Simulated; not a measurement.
Run report: HF, geometry relaxation

- system: HF
- method: RKS PBE0-D4/def2-SVPD

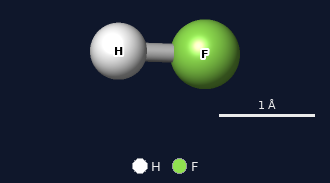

**Figure 1.** The input geometry (ball-and-stick view, seen at an oblique angle). Bond lengths as drawn: F–H 0.93 Å.

## The input
```yaml
crystal:
  periodic: [false, false, false]
  atoms:
    - { symbol: H, position_ang: [0.0, 0.0, 0.038757] }
    - { symbol: F, position_ang: [0.0, 0.0, 0.971243] }
basis:
  gaussian: { orbitals: def2-SVPD }
hamiltonian:
  xc: pbe0
  dispersion: d4
output:
  forces: true
relax:
  f_tol: 0.003
  max_steps: 120
```

Hardware: 1 thread of Arm Neoverse V2, 24 GiB of memory available, shared host.

Run as:
```bash
dft run input.yaml --threads 1 --pin off --max-ram 2560MiB --backend cpu --events-out ev --progress --plain --runs-dir out
```

## The program's output
```
The last accepted step is kept in [file] (removed where the run ends without a failure and the disk answers)
Engine: dft, aarch64-unknown-linux-gnu
Functional definition: PBE0
  parameter a = 0.25
  parameter kappa = 0.804
  parameter beta = 0.06672455060314922
  exchange = (1 - a)*pbe_x(kappa = kappa, mu = beta*pi^2/3) + a*exact_x
  correlation = pbe_c(beta = beta)
249 factors; their error is unknown
mean field evaluation 1: about -2727.3406 eV, gradient 3.0e1 eV
mean field evaluation 2: about -2725.7316 eV, gradient 4.5e1 eV
mean field evaluation 4: about -2728.6948 eV, gradient 1.4e-1 eV
mean field evaluation 8: about -2728.7203 eV, gradient 1.4e-2 eV
mean field -2728.72031238 eV, -100.2786218868 hartree, gradient 6.5e-5 eV, S^2 0.000000; 0 other end points of the search recorded, 0 dependent functions left out
the calculation of the forces begins
reference -2728.72033281 eV, -100.2786226377 hartree; 5, 5 occupied and 26, 26 virtual orbitals, 249 factors
relax step   1: F+E_penalty+E_count = -2728.72182975 eV  Δ(F+E_penalty+E_count) = +0.000e0 eV  max|allowed force component| = 7.118e-1 eV/Å  Δτ_max = 0.0000 Å  (20 SCF iters, accepted)
these checks for a lower state are left out or cut short: starts, cluster_reference, orbital_swaps, neighbouring_geometries, increment
249 factors; their error is unknown
mean field evaluation 16: about -2728.7245 eV, gradient 1.0e-1 eV
mean field -2728.72455712 eV, -100.2787778781 hartree, gradient 3.6e-6 eV, S^2 0.000000; 0 other end points of the search recorded, 0 dependent functions left out
the calculation of the forces begins
reference -2728.72457755 eV, -100.2787786290 hartree; 5, 5 occupied and 26, 26 virtual orbitals, 249 factors
relax step   2: F+E_penalty+E_count = -2728.72607130 eV  Δ(F+E_penalty+E_count) = -4.242e-3 eV  max|allowed force component| = 1.544e-1 eV/Å  Δτ_max = 0.0049 Å  (26 SCF iters, accepted)
these checks for a lower state are left out or cut short: starts, cluster_reference, orbital_swaps, neighbouring_geometries, increment
249 factors; their error is unknown
mean field -2728.72475683 eV, -100.2787852174 hartree, gradient 3.6e-6 eV, S^2 0.000000; 0 other end points of the search recorded, 0 dependent functions left out
the calculation of the forces begins
reference -2728.72477726 eV, -100.2787859684 hartree; 5, 5 occupied and 26, 26 virtual orbitals, 249 factors
relax step   3: F+E_penalty+E_count = -2728.72627014 eV  Δ(F+E_penalty+E_count) = -1.988e-4 eV  max|allowed force component| = 5.178e-3 eV/Å  Δτ_max = 0.0013 Å  (26 SCF iters, accepted)
these checks for a lower state are left out or cut short: starts, cluster_reference, orbital_swaps, neighbouring_geometries, increment
249 factors; their error is unknown
mean field evaluation 32: about -2728.7248 eV, gradient 6.9e-6 eV
mean field -2728.72475700 eV, -100.2787852237 hartree, gradient 7.0e-6 eV, S^2 0.000000; 0 other end points of the search recorded, 0 dependent functions left out
the calculation of the forces begins
reference -2728.72477743 eV, -100.2787859746 hartree; 5, 5 occupied and 26, 26 virtual orbitals, 249 factors
relax step   4: F+E_penalty+E_count = -2728.72627035 eV  Δ(F+E_penalty+E_count) = -2.057e-7 eV  max|allowed force component| = 1.372e-3 eV/Å  Δτ_max = 0.0001 Å  (15 SCF iters, accepted)
```

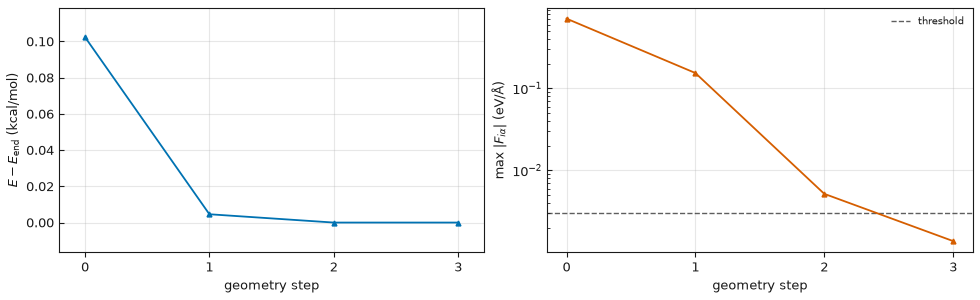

**Figure 2.** Progress of the relaxation, step by step (the first geometry is step 0 here and step 1 in the log). The largest moves after the best rigid fit, 0.006 Å, are those of H1 and F2. By element the largest moves are H 0.006 Å, F 0.006 Å. Distances before and after: H1–F2 0.932 → 0.920 Å. After 3 geometry steps the energy has fallen by 0.10 kcal/mol. The largest force component goes from 0.71 to 0.0014 eV/Å. (Atoms are counted from 1 in the order of the input.)

```
249 factors; their error is unknown
mean field -2728.72475700 eV, -100.2787852237 hartree, gradient 3.5e-5 eV, S^2 0.000000; 1 other end points of the search recorded, 0 dependent functions left out
the calculation of the forces begins
reference -2728.72477743 eV, -100.2787859746 hartree; 5, 5 occupied and 26, 26 virtual orbitals, 249 factors
Total energy: -2728.72629078 eV, -100.2788415891 hartree
Atom 0 at     0.000000     0.000000     0.044890 Å, force    -0.000000     0.000000     0.001370 eV/Å
Atom 1 at    -0.000000    -0.000000     0.965110 Å, force     0.000000     0.000000    -0.001370 eV/Å
Dipole moment:    -0.000000    -0.000000    -0.382161 e Å
```

## Trajectory as extended XYZ (Å, eV, eV/Å), 4 frames, from step=1 to step=4
```
2
Properties=species:S:1:pos:R:3:forces:R:3 step=1 energy=-2728.72183
H     0.0000    0.0000    0.0388    0.0000   0.0000   0.7118
F     0.0000    0.0000    0.9712    0.0000   0.0000  -0.7118
2
Properties=species:S:1:pos:R:3:forces:R:3 step=2 energy=-2728.72607
H     0.0000    0.0000    0.0436    0.0000   0.0000   0.1544
F     0.0000    0.0000    0.9664    0.0000   0.0000  -0.1544
2
Properties=species:S:1:pos:R:3:forces:R:3 step=3 energy=-2728.72627
H     0.0000    0.0000    0.0449    0.0000   0.0000  -0.0052
F     0.0000    0.0000    0.9651    0.0000   0.0000   0.0052
2
Properties=species:S:1:pos:R:3:forces:R:3 step=4 energy=-2728.72627
H     0.0000    0.0000    0.0449    0.0000   0.0000   0.0014
F     0.0000    0.0000    0.9651    0.0000   0.0000  -0.0014
```

## Key numbers

| quantity | value |
| --- | --- |
| outcome | converged |
| total energy | −2728.7263 eV |
| mean-field energy | −2728.7248 eV |
| largest force (length of the vector) at the end | 0.001 eV/Å |
| wall time | 0.84 s |
| peak memory | 0.077 GiB |
